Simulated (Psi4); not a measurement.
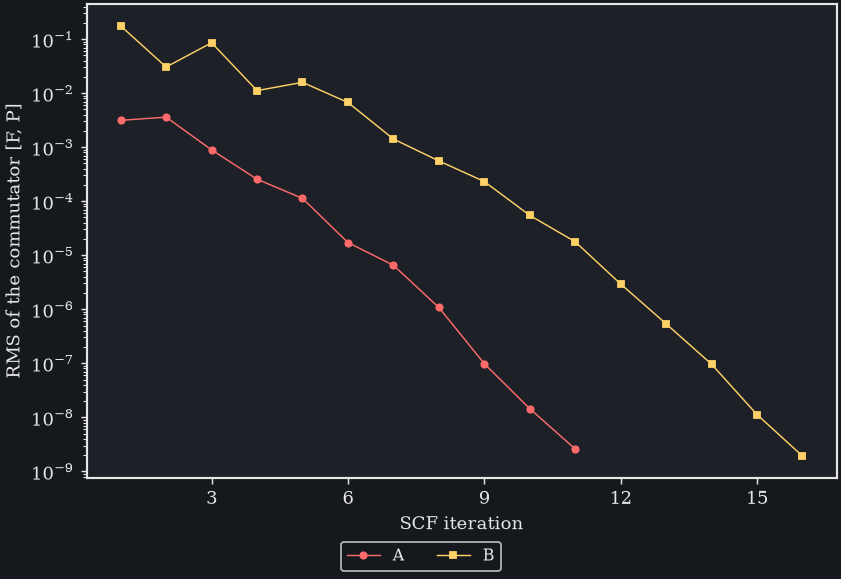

Two SCF runs that differ in one setting.
BH₃S (SMILES BS); Psi4, RKS TPSS, aug-cc-pwCVTZ.

A: usual settings
B: guess set to core

Q: Which runs converged, and in how many iterations?

A: Run A converged in 11 iterations. Run B converged in 16 iterations. A core-Hamiltonian guess ignores the electrons' repulsion and starts much further from the solution. Both end at the same energy within 1 meV.
